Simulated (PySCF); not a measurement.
**Run report: C3H11BrO2Si2, NMR shielding calculation**

The run: NMR shielding calculation of C3H11BrO2Si2. Method and program: GIAO PBE0/6-31G* NMR shielding, non-relativistic, gas phase (PySCF 2.14.0).

The geometry comes from this level: GFN2-xTB. Figures and captions count atoms from 1; the log counts them from 0 in places.

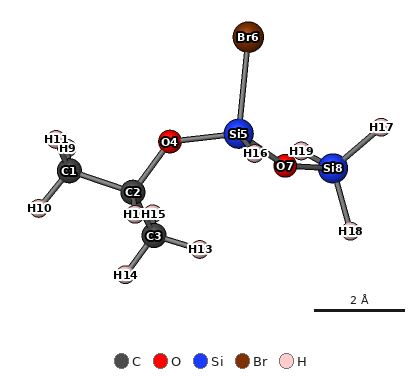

The structure as given in the input (ball-and-stick view, seen at a tilt; atoms are numbered from 1 in the order of the input). Bond lengths as drawn: Br–Si 2.18 Å, C–C 1.52 Å, C–H 1.09 to 1.10 Å, C–O 1.41 Å, H–Si 1.45 to 1.46 Å and O–Si 1.60 to 1.63 Å.

Input
```
{"job": {"xc": "PBE0", "basis": "6-31G*", "kind": "nmr", "pop": false}, "charge": 0, "multiplicity": 1}
C     -2.706266    -0.506866    -0.610257
C     -1.448677     0.325694    -0.392555
C     -1.145980     0.520589     1.087644
O     -0.384324    -0.337080    -1.032212
Si     1.127001     0.101983    -1.311084
Br     1.842184    -1.624018    -2.436899
O      2.034415     0.280120     0.004101
Si     3.132941    -0.185188     1.113632
H     -2.583656    -1.485855    -0.153376
H     -3.564633    -0.009671    -0.167485
H     -2.882844    -0.642482    -1.674388
H     -1.570908     1.308394    -0.870720
H     -0.235270     1.101550     1.212757
H     -1.968200     1.041666     1.570452
H     -1.007225    -0.446775     1.565442
H      1.294410     1.323393    -2.069541
H      4.372511    -0.452471     0.393004
H      3.190353     0.982970     1.986953
H      2.602342    -1.372719     1.778912
```

The first line tells a small driver script what to run in PySCF; the rest is the geometry in Å.

Run as:
```bash
OMP_NUM_THREADS=1 python <driver script> task.json out
```

What the program printed
```
coarse grid: 73248 points
cycle   1  E = -3423.3098736854  dE = -8.380e-02  |g| = 9.544e-01  |ddm| = 3.900e+00
cycle   2  E = -3423.0817539007  dE =  2.281e-01  |g| = 1.443e+00  |ddm| = 1.988e+00
cycle   3  E = -3423.4846057643  dE = -4.029e-01  |g| = 1.160e-01  |ddm| = 1.319e+00
cycle   4  E = -3423.4874666120  dE = -2.861e-03  |g| = 4.534e-02  |ddm| = 1.611e-01
cycle   5  E = -3423.4879533135  dE = -4.867e-04  |g| = 7.652e-03  |ddm| = 4.582e-02
cycle   6  E = -3423.4879610167  dE = -7.703e-06  |g| = 3.759e-03  |ddm| = 8.825e-03
cycle   7  E = -3423.4879636485  dE = -2.632e-06  |g| = 4.900e-04  |ddm| = 3.234e-03
final grid: 152064 points
cycle   8  E = -3423.4879157006  dE = -3.819e-08  |g| = 7.017e-04  |ddm| = 1.911e-03
cycle   9  E = -3423.4879155551  dE =  1.455e-07  |g| = 1.132e-03  |ddm| = 1.502e-03
cycle  10  E = -3423.4879157984  dE = -2.433e-07  |g| = 5.556e-05  |ddm| = 8.981e-04
cycle  11  E = -3423.4879157992  dE = -8.040e-10  |g| = 7.227e-06  |ddm| = 6.895e-05
```

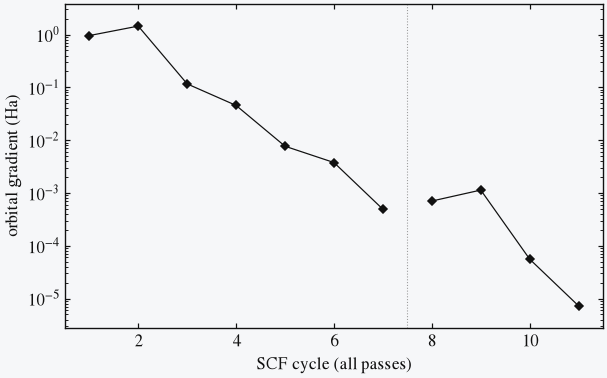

Convergence of the self-consistent field: orbital gradient against the SCF cycle. The dotted line marks the change from a coarse to the final integration grid. The first 7 cycles use a coarse grid, the final grid takes over at cycle 8, and the field converges after 11 cycles in all.

```
converged SCF energy = -3423.4879157992

GIAO shielding tensors (ppm)
atom      isotropic    diamagn.    paramagn.     s11        s22        s33       span
  0 C      170.371     249.261     -78.890    152.983    163.651    194.479     41.496
  1 C      130.628     236.378    -105.750    100.834    121.014    170.037     69.203
  2 C      170.119     252.377     -82.257    153.333    164.743    192.282     38.949
  3 O      235.339     393.464    -158.125    193.245    251.055    261.716     68.471
  4 Si     437.252     882.013    -444.761    412.778    440.516    458.461     45.682
  5 Br    2616.199    3125.742    -509.544   2402.673   2494.889   2951.034    548.361
  6 O      267.770     396.322    -128.552    226.920    275.045    301.346     74.426
  7 Si     428.542     882.024    -453.482    402.563    403.781    479.283     76.720
  8 H       31.083      30.533       0.550     28.321     29.886     35.041      6.720
  9 H       31.492      29.933       1.560     27.273     29.317     37.887     10.614
 10 H       30.848      29.633       1.216     26.796     29.316     36.433      9.636
 11 H       27.798      30.141      -2.343     24.422     27.221     31.752      7.330
 12 H       30.775      33.526      -2.752     25.831     31.259     35.233      9.402
 13 H       31.366      31.896      -0.529     26.871     29.454     37.774     10.904
 14 H       31.029      33.056      -2.027     28.804     29.901     34.380      5.576
 15 H       26.821      29.666      -2.846     23.024     24.195     33.243     10.220
 16 H       26.931      28.344      -1.413     22.856     25.763     32.176      9.320
 17 H       27.050      29.641      -2.591     23.208     25.317     32.625      9.417
 18 H       26.886      30.780      -3.894     23.135     25.679     31.846      8.711
```

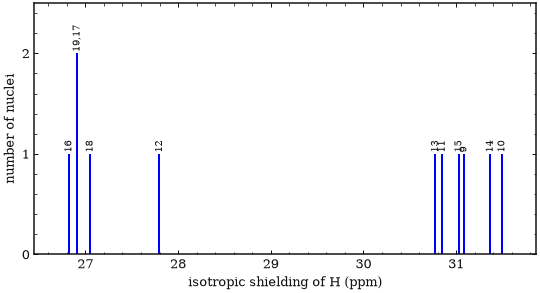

Isotropic shieldings of the hydrogen nuclei in this fixed geometry, labelled by atom number; shielding grows to the right, so chemical shift grows to the left. The least shielded is H16 (26.8 ppm), the most shielded H10 (31.5 ppm).

Summary

| quantity | value |
| --- | --- |
| outcome | converged |
| total energy | −3423.487916 hartree |
| HOMO | −8.06 eV |
| LUMO | 0.38 eV |
| dipole moment | 2.84 D |
| isotropic shielding, C | 130.6 to 170.4 ppm |
| isotropic shielding, O | 235.3 to 267.8 ppm |
| isotropic shielding, Si | 428.5 to 437.3 ppm |
| isotropic shielding, Br | 2616.2 ppm |
| isotropic shielding, H | 26.8 to 31.5 ppm |
| hardware | 1 CPU thread, shared host |
| wall time | 28 s |
| peak memory | 0.81 GiB |

Spin–orbit coupling is left out, which matters for the heavy atoms.

Hardware: one thread of Arm Neoverse V2. The machine was shared with other jobs.
